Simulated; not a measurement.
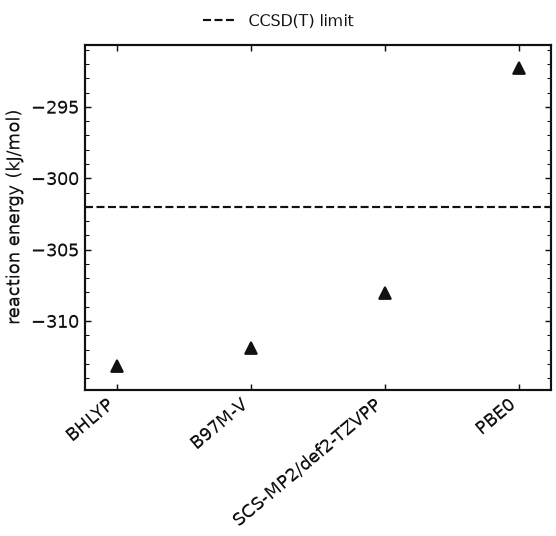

Electronic reaction energy of C₂H₇ClOSi (OC[SiH2]CCl) → C₂H₇ClOSi (CO[SiH](C)Cl) (SMILES in brackets) at several levels (functionals in def2-TZVPP unless a basis is named), isolated molecules at PBE0-D4 triple-zeta geometries, minima by their frequencies, no zero-point or thermal terms. The line is frozen-core CCSD(T) at the basis limit (MP2 extrapolated from triple and quadruple zeta, plus CCSD(T) less MP2 in a smaller set). No dispersion term is added to BHLYP and PBE0. The distance of SCS-MP2/def2-TZVPP to the limit includes basis error.

Q: What range do the values span, the line included?

A: From −313.1 kJ/mol (BHLYP) to −292.3 kJ/mol (PBE0).

Q: Give the values.

A:
| level | kJ/mol | less CCSD(T) limit |
| --- | --- | --- |
| BHLYP | −313.1 | −11.1 |
| B97M-V | −311.9 | −9.8 |
| SCS-MP2/def2-TZVPP | −308.1 | −6.0 |
| PBE0 | −292.3 | 9.7 |
| CCSD(T) limit | −302.0 | 0.0 |

Note: one conformer of each flexible molecule.
